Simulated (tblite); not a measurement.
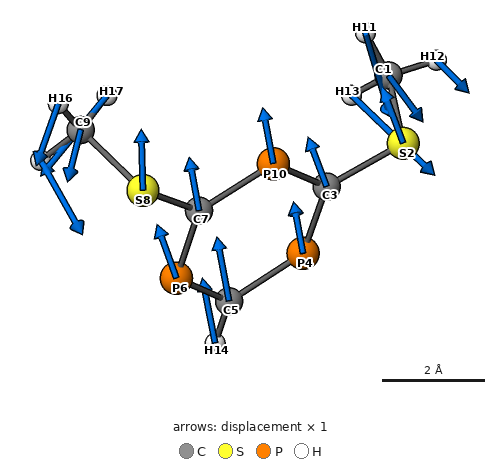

This is a relaxation of C5H7P3S2. The starting structure is drawn; blue arrows show the displacements, at their true length. The two geometries are superimposed by the best rigid fit.

The picture is a ball-and-stick view, seen at a tilt.

Method: tblite 0.8.0, GFN2-xTB geometry optimisation, gas phase. 

Q: What happened in the run?

A: The largest moves after the best rigid fit, 2.41 Å, are those of H atoms. By element the largest moves are H 2.41 Å, C 1.31 Å, S 1.24 Å, P 1.16 Å. Among the contacts that change: C–P 1.721 → 1.754 Å, C–P 1.754 → 1.724 Å, C–H 1.117 → 1.087 Å, C–S 1.795 → 1.814 Å. Among the angles between lasting bonds that change: P–C–P 117.6° → 137.6°, C–P–C 123.5° → 104.3°, S–C–P 123.5° → 108.1°. Among other motions, torsion angles change about C–S by about 90°, C–S by about 90°, C–S by about 20°. Over 200 geometry steps the energy falls by 44.6 kcal/mol. Cost: 2.8 s on 1 thread of Arm Neoverse V1, with other jobs on the host.
